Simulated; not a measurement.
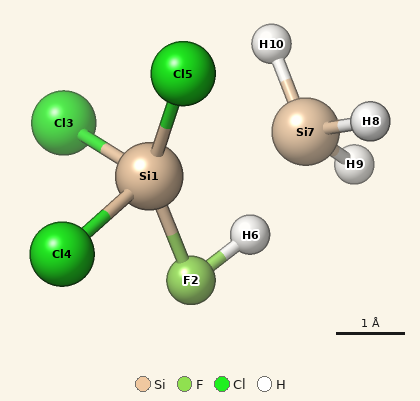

**Figure 1.** The input geometry (ball-and-stick view, seen at a tilt; atoms are numbered from 1 in the order of the input). Bond lengths as drawn: Cl–Si 2.11 to 2.15 Å, F–H 1.17 Å, F–Si 1.81 Å and H–Si 1.44 to 1.46 Å.

# Molecular dynamics of Si₂H₄Cl₃F (part 1 of 3)

Si₂H₄Cl₃F, computed with UKS r2SCAN/STO-3G.

It belongs to a series of runs on one base structure; here: dynamics from the highest image of the converged band. Figures and captions count atoms from 1; the log counts them from 0 in places.

## What the program printed
```
Engine: dft, aarch64-unknown-linux-gnu
Functional definition: r2SCAN
  parameter k0 = 0.174
  parameter k1 = 0.065
  parameter a1 = 4.9479
  exchange = r2scan_x(k0 = k0, k1 = k1, a1 = a1)
  correlation = r2scan_c
696 factors; integrals over basis functions are off by at most 9.6e-6 eV
mean field evaluation 1: about -55467.1317 eV, gradient 2.7e1 eV
mean field evaluation 2: about -55459.6762 eV, gradient 4.2e1 eV
mean field evaluation 4: about -55473.3360 eV, gradient 4.0e0 eV
mean field evaluation 8: about -55473.4413 eV, gradient 1.0e-1 eV
mean field -55473.44140689 eV, -2038.6113704543 hartree, gradient 1.7e-5 eV, S^2 0.000000; 0 other end points of the search recorded, 0 dependent functions left out
the calculation of the forces begins
reference -55473.44141321 eV, -2038.6113706862 hartree; 46, 46 occupied and 8, 8 virtual orbitals, 696 factors
md step     0: t =     0.00 fs  T =   300.0 K  F+E_penalty+E_count = -55473.44140689 eV  E_kin = 0.310224 eV  conserved = -55473.13118290 eV  (27 SCF iters)
these checks for a lower state are left out or cut short: starts, cluster_reference, orbital_swaps, neighbouring_geometries, increment
696 factors; integrals over basis functions are off by at most 9.9e-6 eV
mean field evaluation 16: about -55473.4615 eV, gradient 3.1e-1 eV
mean field -55473.43891621 eV, -2038.6112789235 hartree, gradient 2.6e-5 eV, S^2 0.000000; 0 other end points of the search recorded, 0 dependent functions left out
the calculation of the forces begins
reference -55473.43892252 eV, -2038.6112791550 hartree; 46, 46 occupied and 8, 8 virtual orbitals, 696 factors
md step     1: t =     0.50 fs  T =   297.6 K  F+E_penalty+E_count = -55473.43891621 eV  E_kin = 0.307763 eV  conserved = -55473.13115314 eV  (23 SCF iters)
[... from here on the SCF iterations and repeated set-up lines of each step are left out, up to the last step ...]
md step     2: t =     1.00 fs  T =   290.3 K  F+E_penalty+E_count = -55473.43128028 eV  E_kin = 0.300225 eV  conserved = -55473.13105567 eV  (23 SCF iters)
md step     3: t =     1.50 fs  T =   279.6 K  F+E_penalty+E_count = -55473.42003870 eV  E_kin = 0.289127 eV  conserved = -55473.13091190 eV  (23 SCF iters)
md step     4: t =     2.00 fs  T =   267.6 K  F+E_penalty+E_count = -55473.40744090 eV  E_kin = 0.276681 eV  conserved = -55473.13076039 eV  (23 SCF iters)
md step     5: t =     2.50 fs  T =   256.5 K  F+E_penalty+E_count = -55473.39584367 eV  E_kin = 0.265197 eV  conserved = -55473.13064648 eV  (23 SCF iters)
md step     6: t =     3.00 fs  T =   248.0 K  F+E_penalty+E_count = -55473.38701225 eV  E_kin = 0.256409 eV  conserved = -55473.13060306 eV  (23 SCF iters)
md step     7: t =     3.50 fs  T =   242.7 K  F+E_penalty+E_count = -55473.38159946 eV  E_kin = 0.250957 eV  conserved = -55473.13064257 eV  (24 SCF iters)
md step     8: t =     4.00 fs  T =   240.1 K  F+E_penalty+E_count = -55473.37899730 eV  E_kin = 0.248254 eV  conserved = -55473.13074306 eV  (24 SCF iters)
md step     9: t =     4.50 fs  T =   238.7 K  F+E_penalty+E_count = -55473.37764872 eV  E_kin = 0.246784 eV  conserved = -55473.13086475 eV  (24 SCF iters)
md step    10: t =     5.00 fs  T =   236.6 K  F+E_penalty+E_count = -55473.37565293 eV  E_kin = 0.244688 eV  conserved = -55473.13096500 eV  (25 SCF iters)
md step    11: t =     5.50 fs  T =   232.5 K  F+E_penalty+E_count = -55473.37142358 eV  E_kin = 0.240410 eV  conserved = -55473.13101336 eV  (24 SCF iters)
md step    12: t =     6.00 fs  T =   225.5 K  F+E_penalty+E_count = -55473.36416772 eV  E_kin = 0.233169 eV  conserved = -55473.13099890 eV  (24 SCF iters)
md step    13: t =     6.50 fs  T =   215.8 K  F+E_penalty+E_count = -55473.35406886 eV  E_kin = 0.223140 eV  conserved = -55473.13092915 eV  (24 SCF iters)
md step    14: t =     7.00 fs  T =   204.4 K  F+E_penalty+E_count = -55473.34218187 eV  E_kin = 0.211357 eV  conserved = -55473.13082448 eV  (25 SCF iters)
md step    15: t =     7.50 fs  T =   192.8 K  F+E_penalty+E_count = -55473.33012950 eV  E_kin = 0.199421 eV  conserved = -55473.13070848 eV  (24 SCF iters)
md step    16: t =     8.00 fs  T =   182.9 K  F+E_penalty+E_count = -55473.31972711 eV  E_kin = 0.189123 eV  conserved = -55473.13060425 eV  (24 SCF iters)
md step    17: t =     8.50 fs  T =   176.1 K  F+E_penalty+E_count = -55473.31261860 eV  E_kin = 0.182089 eV  conserved = -55473.13052966 eV  (24 SCF iters)
md step    18: t =     9.00 fs  T =   173.6 K  F+E_penalty+E_count = -55473.30998430 eV  E_kin = 0.179488 eV  conserved = -55473.13049660 eV  (24 SCF iters)
md step    19: t =     9.50 fs  T =   175.8 K  F+E_penalty+E_count = -55473.31234728 eV  E_kin = 0.181837 eV  conserved = -55473.13050996 eV  (24 SCF iters)
md step    20: t =    10.00 fs  T =   182.7 K  F+E_penalty+E_count = -55473.31949242 eV  E_kin = 0.188925 eV  conserved = -55473.13056775 eV  (24 SCF iters)
md step    21: t =    10.50 fs  T =   193.3 K  F+E_penalty+E_count = -55473.33050093 eV  E_kin = 0.199841 eV  conserved = -55473.13066016 eV  (24 SCF iters)
md step    22: t =    11.00 fs  T =   206.1 K  F+E_penalty+E_count = -55473.34390669 eV  E_kin = 0.213135 eV  conserved = -55473.13077202 eV  (28 SCF iters)
md step    23: t =    11.50 fs  T =   219.6 K  F+E_penalty+E_count = -55473.35796020 eV  E_kin = 0.227080 eV  conserved = -55473.13088041 eV  (24 SCF iters)
md step    24: t =    12.00 fs  T =   232.1 K  F+E_penalty+E_count = -55473.37099116 eV  E_kin = 0.240032 eV  conserved = -55473.13095944 eV  (24 SCF iters)
md step    25: t =    12.50 fs  T =   242.6 K  F+E_penalty+E_count = -55473.38181489 eV  E_kin = 0.250829 eV  conserved = -55473.13098579 eV  (24 SCF iters)
md step    26: t =    13.00 fs  T =   250.6 K  F+E_penalty+E_count = -55473.39009454 eV  E_kin = 0.259148 eV  conserved = -55473.13094675 eV  (24 SCF iters)
md step    27: t =    13.50 fs  T =   256.9 K  F+E_penalty+E_count = -55473.39653107 eV  E_kin = 0.265685 eV  conserved = -55473.13084593 eV  (24 SCF iters)
md step    28: t =    14.00 fs  T =   263.1 K  F+E_penalty+E_count = -55473.40277630 eV  E_kin = 0.272065 eV  conserved = -55473.13071147 eV  (29 SCF iters)
md step    29: t =    14.50 fs  T =   271.2 K  F+E_penalty+E_count = -55473.41100798 eV  E_kin = 0.280423 eV  conserved = -55473.13058454 eV  (28 SCF iters)
md step    30: t =    15.00 fs  T =   283.1 K  F+E_penalty+E_count = -55473.42327131 eV  E_kin = 0.292760 eV  conserved = -55473.13051093 eV  (29 SCF iters)
md step    31: t =    15.50 fs  T =   300.0 K  F+E_penalty+E_count = -55473.44078250 eV  E_kin = 0.310261 eV  conserved = -55473.13052166 eV  (29 SCF iters)
md step    32: t =    16.00 fs  T =   321.9 K  F+E_penalty+E_count = -55473.46347160 eV  E_kin = 0.332856 eV  conserved = -55473.13061595 eV  (29 SCF iters)
md step    33: t =    16.50 fs  T =   347.4 K  F+E_penalty+E_count = -55473.48997494 eV  E_kin = 0.359209 eV  conserved = -55473.13076629 eV  (28 SCF iters)
md step    34: t =    17.00 fs  T =   374.4 K  F+E_penalty+E_count = -55473.51807060 eV  E_kin = 0.387144 eV  conserved = -55473.13092667 eV  (29 SCF iters)
md step    35: t =    17.50 fs  T =   400.7 K  F+E_penalty+E_count = -55473.54539407 eV  E_kin = 0.414344 eV  conserved = -55473.13104970 eV  (28 SCF iters)
md step    36: t =    18.00 fs  T =   424.6 K  F+E_penalty+E_count = -55473.57016601 eV  E_kin = 0.439064 eV  conserved = -55473.13110208 eV  (29 SCF iters)
md step    37: t =    18.50 fs  T =   445.4 K  F+E_penalty+E_count = -55473.59169394 eV  E_kin = 0.460618 eV  conserved = -55473.13107568 eV  (26 SCF iters)
md step    38: t =    19.00 fs  T =   463.7 K  F+E_penalty+E_count = -55473.61051846 eV  E_kin = 0.479536 eV  conserved = -55473.13098230 eV  (26 SCF iters)
md step    39: t =    19.50 fs  T =   481.0 K  F+E_penalty+E_count = -55473.62823447 eV  E_kin = 0.497385 eV  conserved = -55473.13084903 eV  (25 SCF iters)
md step    40: t =    20.00 fs  T =   499.3 K  F+E_penalty+E_count = -55473.64706785 eV  E_kin = 0.516359 eV  conserved = -55473.13070923 eV  (25 SCF iters)
md step    41: t =    20.50 fs  T =   521.0 K  F+E_penalty+E_count = -55473.66933027 eV  E_kin = 0.538732 eV  conserved = -55473.13059867 eV  (25 SCF iters)
md step    42: t =    21.00 fs  T =   547.6 K  F+E_penalty+E_count = -55473.69685894 eV  E_kin = 0.566312 eV  conserved = -55473.13054735 eV  (24 SCF iters)
md step    43: t =    21.50 fs  T =   580.2 K  F+E_penalty+E_count = -55473.73055770 eV  E_kin = 0.599989 eV  conserved = -55473.13056847 eV  (24 SCF iters)
md step    44: t =    22.00 fs  T =   618.4 K  F+E_penalty+E_count = -55473.77015657 eV  E_kin = 0.639494 eV  conserved = -55473.13066238 eV  (27 SCF iters)
md step    45: t =    22.50 fs  T =   660.9 K  F+E_penalty+E_count = -55473.81422412 eV  E_kin = 0.683412 eV  conserved = -55473.13081189 eV  (24 SCF iters)
md step    46: t =    23.00 fs  T =   705.4 K  F+E_penalty+E_count = -55473.86044582 eV  E_kin = 0.729460 eV  conserved = -55473.13098549 eV  (24 SCF iters)
md step    47: t =    23.50 fs  T =   749.4 K  F+E_penalty+E_count = -55473.90610888 eV  E_kin = 0.774960 eV  conserved = -55473.13114918 eV  (24 SCF iters)
md step    48: t =    24.00 fs  T =   790.5 K  F+E_penalty+E_count = -55473.94867592 eV  E_kin = 0.817410 eV  conserved = -55473.13126583 eV  (24 SCF iters)
md step    49: t =    24.50 fs  T =   826.9 K  F+E_penalty+E_count = -55473.98635959 eV  E_kin = 0.855052 eV  conserved = -55473.13130758 eV  (25 SCF iters)
md step    50: t =    25.00 fs  T =   858.1 K  F+E_penalty+E_count = -55474.01856059 eV  E_kin = 0.887299 eV  conserved = -55473.13126125 eV  (25 SCF iters)
md step    51: t =    25.50 fs  T =   884.8 K  F+E_penalty+E_count = -55474.04606689 eV  E_kin = 0.914933 eV  conserved = -55473.13113381 eV  (25 SCF iters)
md step    52: t =    26.00 fs  T =   909.0 K  F+E_penalty+E_count = -55474.07092790 eV  E_kin = 0.939972 eV  conserved = -55473.13095636 eV  (25 SCF iters)
md step    53: t =    26.50 fs  T =   933.4 K  F+E_penalty+E_count = -55474.09596836 eV  E_kin = 0.965192 eV  conserved = -55473.13077677 eV  (24 SCF iters)
md step    54: t =    27.00 fs  T =   960.6 K  F+E_penalty+E_count = -55474.12402464 eV  E_kin = 0.993374 eV  conserved = -55473.13065043 eV  (25 SCF iters)
md step    55: t =    27.50 fs  T =   992.6 K  F+E_penalty+E_count = -55474.15708941 eV  E_kin = 1.026470 eV  conserved = -55473.13061972 eV  (25 SCF iters)
md step    56: t =    28.00 fs  T =  1029.9 K  F+E_penalty+E_count = -55474.19566271 eV  E_kin = 1.064965 eV  conserved = -55473.13069762 eV  (25 SCF iters)
md step    57: t =    28.50 fs  T =  1071.2 K  F+E_penalty+E_count = -55474.23856181 eV  E_kin = 1.107703 eV  conserved = -55473.13085897 eV  (25 SCF iters)
md step    58: t =    29.00 fs  T =  1114.3 K  F+E_penalty+E_count = -55474.28329767 eV  E_kin = 1.152245 eV  conserved = -55473.13105236 eV  (25 SCF iters)
md step    59: t =    29.50 fs  T =  1156.2 K  F+E_penalty+E_count = -55474.32685813 eV  E_kin = 1.195635 eV  conserved = -55473.13122354 eV  (25 SCF iters)
md step    60: t =    30.00 fs  T =  1194.6 K  F+E_penalty+E_count = -55474.36660309 eV  E_kin = 1.235290 eV  conserved = -55473.13131280 eV  (25 SCF iters)
md step    61: t =    30.50 fs  T =  1228.0 K  F+E_penalty+E_count = -55474.40110588 eV  E_kin = 1.269809 eV  conserved = -55473.13129660 eV  (23 SCF iters)
md step    62: t =    31.00 fs  T =  1256.5 K  F+E_penalty+E_count = -55474.43053093 eV  E_kin = 1.299335 eV  conserved = -55473.13119556 eV  (24 SCF iters)
md step    63: t =    31.50 fs  T =  1281.7 K  F+E_penalty+E_count = -55474.45641615 eV  E_kin = 1.325379 eV  conserved = -55473.13103734 eV  (23 SCF iters)
md step    64: t =    32.00 fs  T =  1305.9 K  F+E_penalty+E_count = -55474.48122841 eV  E_kin = 1.350374 eV  conserved = -55473.13085430 eV  (24 SCF iters)
md step    65: t =    32.50 fs  T =  1331.7 K  F+E_penalty+E_count = -55474.50777859 eV  E_kin = 1.377077 eV  conserved = -55473.13070208 eV  (24 SCF iters)
md step    66: t =    33.00 fs  T =  1361.4 K  F+E_penalty+E_count = -55474.53841947 eV  E_kin = 1.407798 eV  conserved = -55473.13062194 eV  (24 SCF iters)
md step    67: t =    33.50 fs  T =  1396.2 K  F+E_penalty+E_count = -55474.57442999 eV  E_kin = 1.443807 eV  conserved = -55473.13062264 eV  (26 SCF iters)
md step    68: t =    34.00 fs  T =  1436.2 K  F+E_penalty+E_count = -55474.61583043 eV  E_kin = 1.485136 eV  conserved = -55473.13069466 eV  (25 SCF iters)
md step    69: t =    34.50 fs  T =  1480.2 K  F+E_penalty+E_count = -55474.66149156 eV  E_kin = 1.530669 eV  conserved = -55473.13082261 eV  (24 SCF iters)
md step    70: t =    35.00 fs  T =  1526.4 K  F+E_penalty+E_count = -55474.70941921 eV  E_kin = 1.578444 eV  conserved = -55473.13097499 eV  (24 SCF iters)
md step    71: t =    35.50 fs  T =  1572.5 K  F+E_penalty+E_count = -55474.75724579 eV  E_kin = 1.626131 eV  conserved = -55473.13111463 eV  (25 SCF iters)
md step    72: t =    36.00 fs  T =  1616.5 K  F+E_penalty+E_count = -55474.80277670 eV  E_kin = 1.671559 eV  conserved = -55473.13121802 eV  (25 SCF iters)
md step    73: t =    36.50 fs  T =  1656.7 K  F+E_penalty+E_count = -55474.84440932 eV  E_kin = 1.713147 eV  conserved = -55473.13126231 eV  (25 SCF iters)
md step    74: t =    37.00 fs  T =  1692.5 K  F+E_penalty+E_count = -55474.88145435 eV  E_kin = 1.750214 eV  conserved = -55473.13124038 eV  (25 SCF iters)
md step    75: t =    37.50 fs  T =  1724.4 K  F+E_penalty+E_count = -55474.91427175 eV  E_kin = 1.783119 eV  conserved = -55473.13115315 eV  (25 SCF iters)
md step    76: t =    38.00 fs  T =  1753.5 K  F+E_penalty+E_count = -55474.94423564 eV  E_kin = 1.813217 eV  conserved = -55473.13101820 eV  (24 SCF iters)
md step    77: t =    38.50 fs  T =  1781.8 K  F+E_penalty+E_count = -55474.97343278 eV  E_kin = 1.842560 eV  conserved = -55473.13087251 eV  (24 SCF iters)
md step    78: t =    39.00 fs  T =  1811.6 K  F+E_penalty+E_count = -55475.00409135 eV  E_kin = 1.873332 eV  conserved = -55473.13075935 eV  (24 SCF iters)
md step    79: t =    39.50 fs  T =  1844.3 K  F+E_penalty+E_count = -55475.03792184 eV  E_kin = 1.907205 eV  conserved = -55473.13071664 eV  (25 SCF iters)
md step    80: t =    40.00 fs  T =  1880.6 K  F+E_penalty+E_count = -55475.07550690 eV  E_kin = 1.944740 eV  conserved = -55473.13076739 eV  (24 SCF iters)
md step    81: t =    40.50 fs  T =  1919.6 K  F+E_penalty+E_count = -55475.11597251 eV  E_kin = 1.985070 eV  conserved = -55473.13090234 eV  (24 SCF iters)
md step    82: t =    41.00 fs  T =  1959.3 K  F+E_penalty+E_count = -55475.15712454 eV  E_kin = 2.026039 eV  conserved = -55473.13108604 eV  (25 SCF iters)
md step    83: t =    41.50 fs  T =  1996.7 K  F+E_penalty+E_count = -55475.19601914 eV  E_kin = 2.064753 eV  conserved = -55473.13126643 eV  (25 SCF iters)
md step    84: t =    42.00 fs  T =  2029.2 K  F+E_penalty+E_count = -55475.22976504 eV  E_kin = 2.098370 eV  conserved = -55473.13139457 eV  (24 SCF iters)
md step    85: t =    42.50 fs  T =  2054.8 K  F+E_penalty+E_count = -55475.25627211 eV  E_kin = 2.124836 eV  conserved = -55473.13143657 eV  (24 SCF iters)
md step    86: t =    43.00 fs  T =  2072.8 K  F+E_penalty+E_count = -55475.27479165 eV  E_kin = 2.143409 eV  conserved = -55473.13138308 eV  (24 SCF iters)
md step    87: t =    43.50 fs  T =  2083.8 K  F+E_penalty+E_count = -55475.28608037 eV  E_kin = 2.154828 eV  conserved = -55473.13125247 eV  (24 SCF iters)
md step    88: t =    44.00 fs  T =  2089.8 K  F+E_penalty+E_count = -55475.29214404 eV  E_kin = 2.161068 eV  conserved = -55473.13107625 eV  (24 SCF iters)
md step    89: t =    44.50 fs  T =  2093.5 K  F+E_penalty+E_count = -55475.29571458 eV  E_kin = 2.164816 eV  conserved = -55473.13089870 eV  (27 SCF iters)
md step    90: t =    45.00 fs  T =  2097.3 K  F+E_penalty+E_count = -55475.29956610 eV  E_kin = 2.168803 eV  conserved = -55473.13076346 eV  (24 SCF iters)
md step    91: t =    45.50 fs  T =  2103.5 K  F+E_penalty+E_count = -55475.30584751 eV  E_kin = 2.175149 eV  conserved = -55473.13069826 eV  (24 SCF iters)
md step    92: t =    46.00 fs  T =  2112.9 K  F+E_penalty+E_count = -55475.31564006 eV  E_kin = 2.184930 eV  conserved = -55473.13070991 eV  (25 SCF iters)
md step    93: t =    46.50 fs  T =  2125.6 K  F+E_penalty+E_count = -55475.32882334 eV  E_kin = 2.198036 eV  conserved = -55473.13078688 eV  (25 SCF iters)
md step    94: t =    47.00 fs  T =  2140.4 K  F+E_penalty+E_count = -55475.34424999 eV  E_kin = 2.213348 eV  conserved = -55473.13090218 eV  (25 SCF iters)
md step    95: t =    47.50 fs  T =  2155.7 K  F+E_penalty+E_count = -55475.36014989 eV  E_kin = 2.229124 eV  conserved = -55473.13102541 eV  (25 SCF iters)
md step    96: t =    48.00 fs  T =  2169.6 K  F+E_penalty+E_count = -55475.37462037 eV  E_kin = 2.243494 eV  conserved = -55473.13112628 eV  (24 SCF iters)
md step    97: t =    48.50 fs  T =  2180.6 K  F+E_penalty+E_count = -55475.38610754 eV  E_kin = 2.254928 eV  conserved = -55473.13117975 eV  (24 SCF iters)
md step    98: t =    49.00 fs  T =  2188.1 K  F+E_penalty+E_count = -55475.39379697 eV  E_kin = 2.262625 eV  conserved = -55473.13117177 eV  (24 SCF iters)
md step    99: t =    49.50 fs  T =  2192.0 K  F+E_penalty+E_count = -55475.39784463 eV  E_kin = 2.266746 eV  conserved = -55473.13109833 eV  (25 SCF iters)
md step   100: t =    50.00 fs  T =  2193.7 K  F+E_penalty+E_count = -55475.39942700 eV  E_kin = 2.268456 eV  conserved = -55473.13097090 eV  (24 SCF iters)
md step   101: t =    50.50 fs  T =  2194.9 K  F+E_penalty+E_count = -55475.40055786 eV  E_kin = 2.269743 eV  conserved = -55473.13081497 eV  (24 SCF iters)
md step   102: t =    51.00 fs  T =  2198.1 K  F+E_penalty+E_count = -55475.40366575 eV  E_kin = 2.272997 eV  conserved = -55473.13066873 eV  (23 SCF iters)
md step   103: t =    51.50 fs  T =  2205.3 K  F+E_penalty+E_count = -55475.41098759 eV  E_kin = 2.280412 eV  conserved = -55473.13057566 eV  (22 SCF iters)
md step   104: t =    52.00 fs  T =  2217.8 K  F+E_penalty+E_count = -55475.42391780 eV  E_kin = 2.293351 eV  conserved = -55473.13056649 eV  (22 SCF iters)
md step   105: t =    52.50 fs  T =  2235.7 K  F+E_penalty+E_count = -55475.44253611 eV  E_kin = 2.311886 eV  conserved = -55473.13065017 eV  (23 SCF iters)
md step   106: t =    53.00 fs  T =  2257.7 K  F+E_penalty+E_count = -55475.46548819 eV  E_kin = 2.334684 eV  conserved = -55473.13080400 eV  (22 SCF iters)
md step   107: t =    53.50 fs  T =  2281.6 K  F+E_penalty+E_count = -55475.49031086 eV  E_kin = 2.359324 eV  conserved = -55473.13098702 eV  (23 SCF iters)
md step   108: t =    54.00 fs  T =  2304.4 K  F+E_penalty+E_count = -55475.51408240 eV  E_kin = 2.382933 eV  conserved = -55473.13114970 eV  (25 SCF iters)
md step   109: t =    54.50 fs  T =  2323.8 K  F+E_penalty+E_count = -55475.53419714 eV  E_kin = 2.402947 eV  conserved = -55473.13125033 eV  (25 SCF iters)
md step   110: t =    55.00 fs  T =  2338.1 K  F+E_penalty+E_count = -55475.54901897 eV  E_kin = 2.417752 eV  conserved = -55473.13126672 eV  (25 SCF iters)
md step   111: t =    55.50 fs  T =  2347.0 K  F+E_penalty+E_count = -55475.55823621 eV  E_kin = 2.427036 eV  conserved = -55473.13120036 eV  (25 SCF iters)
md step   112: t =    56.00 fs  T =  2351.6 K  F+E_penalty+E_count = -55475.56284102 eV  E_kin = 2.431766 eV  conserved = -55473.13107463 eV  (26 SCF iters)
md step   113: t =    56.50 fs  T =  2353.6 K  F+E_penalty+E_count = -55475.56476079 eV  E_kin = 2.433830 eV  conserved = -55473.13093115 eV  (25 SCF iters)
md step   114: t =    57.00 fs  T =  2355.2 K  F+E_penalty+E_count = -55475.56623877 eV  E_kin = 2.435428 eV  conserved = -55473.13081109 eV  (25 SCF iters)
md step   115: t =    57.50 fs  T =  2358.1 K  F+E_penalty+E_count = -55475.56916898 eV  E_kin = 2.438420 eV  conserved = -55473.13074925 eV  (25 SCF iters)
md step   116: t =    58.00 fs  T =  2363.3 K  F+E_penalty+E_count = -55475.57455827 eV  E_kin = 2.443797 eV  conserved = -55473.13076166 eV  (24 SCF iters)
md step   117: t =    58.50 fs  T =  2370.6 K  F+E_penalty+E_count = -55475.58227215 eV  E_kin = 2.451429 eV  conserved = -55473.13084285 eV  (24 SCF iters)
md step   118: t =    59.00 fs  T =  2379.1 K  F+E_penalty+E_count = -55475.59111085 eV  E_kin = 2.460142 eV  conserved = -55473.13096895 eV  (25 SCF iters)
md step   119: t =    59.50 fs  T =  2386.7 K  F+E_penalty+E_count = -55475.59916619 eV  E_kin = 2.468058 eV  conserved = -55473.13110784 eV  (24 SCF iters)
md step   120: t =    60.00 fs  T =  2391.6 K  F+E_penalty+E_count = -55475.60432504 eV  E_kin = 2.473098 eV  conserved = -55473.13122731 eV  (25 SCF iters)
these checks for a lower state are left out or cut short: starts, cluster_reference, orbital_swaps, neighbouring_geometries, increment
696 factors; integrals over basis functions are off by at most 2.7e-5 eV
mean field -55475.60477870 eV, -2038.6908729019 hartree, gradient 5.4e-5 eV, S^2 0.000000; 0 other end points of the search recorded, 0 dependent functions left out
the calculation of the forces begins
reference -55475.60478546 eV, -2038.6908731503 hartree; 46, 46 occupied and 8, 8 virtual orbitals, 696 factors
696 factors; integrals over basis functions are off by at most 2.7e-5 eV
mean field -55475.60477870 eV, -2038.6908729019 hartree, gradient 5.4e-5 eV, S^2 0.000000; 1 other end points of the search recorded, 0 dependent functions left out
the calculation of the forces begins
reference -55475.60478546 eV, -2038.6908731503 hartree; 46, 46 occupied and 8, 8 virtual orbitals, 696 factors
md step   121: t =    60.50 fs  T =  2392.0 K  F+E_penalty+E_count = -55475.60477870 eV  E_kin = 2.473479 eV  conserved = -55473.13129954 eV  (26 SCF iters)
```

Time and hardware: the r2SCAN/STO-3G dynamics run behind this (10 atoms in its input) took 12 min of wall time on 2 threads of Arm Neoverse V1, with a peak memory of 0.21 GiB. Launch command: `dft run input.yaml --threads 2 --pin off --max-ram 3072MiB --backend cpu --events-out ev --progress --plain --runs-dir out`. The host was shared with other jobs. The program was a development build.
